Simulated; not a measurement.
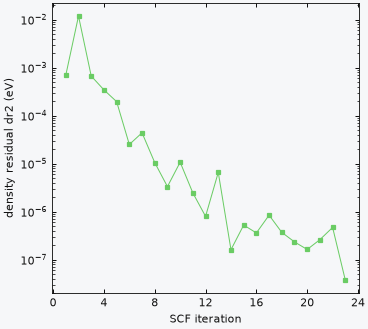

The plot shows the SCF iterations of a calculation: density residual dr2. The run starts from the density of an earlier run.

System: TbB$_{2}$Pd$_{2}$ (P1, 5 atoms in the cell).
Method: DFT, PAW plane waves, PBE; cutoff 420 eV, 5×5×4 k-mesh, Fermi–Dirac smearing of 0.0539 eV, no spin polarisation.

Q: Was self-consistency reached?

A: It converged, after 23 iterations. The residual falls unevenly and jumps up by a factor of two or more 5 times on the way down, most sharply at step 2 (by a factor of about 15).

Cost: the run behind this (5 atoms in its input) took 26 s of wall time on one thread (processor not recorded). The program was a development build.
